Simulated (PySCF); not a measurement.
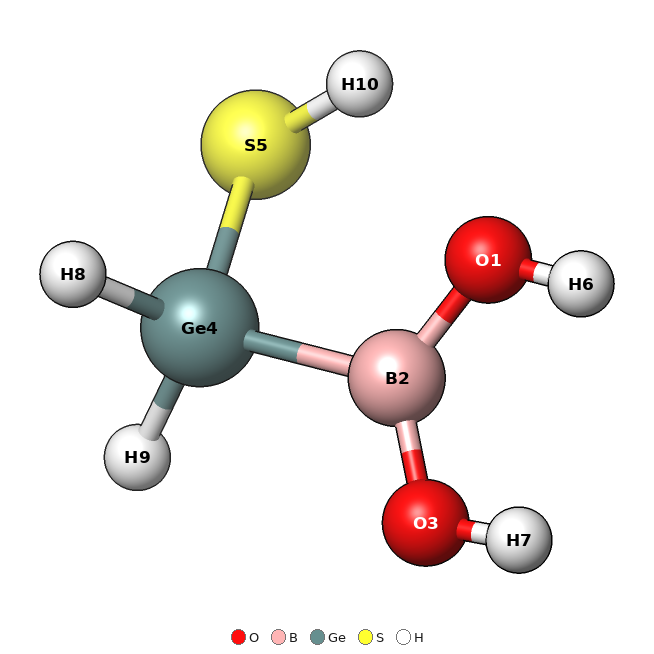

Computed geometry: PBE0-D3(BJ)/def2-SVP optimisation. No frequency run is at hand to confirm it as a minimum. Method: delta-SCF UKS SCAN, pcX-2 on the ionised atom, pcseg-1 elsewhere, spin-free X2C (PySCF 2.14.0).

Give the core-electron binding energies (to vacuum; p and d levels without spin–orbit splitting) of O1 1s, B2 1s, S5 1s, S5 2p.

| atom | level | binding energy (eV) |
| --- | --- | --- |
| O1 | 1s | 539.7 |
| B2 | 1s | 197.6 |
| S5 | 1s | 2476.5 |
| S5 | 2p | 169.1 |

Cost: the PySCF run behind this (10 atoms in its input) took 23 s (wall time) on one thread (processor not recorded).
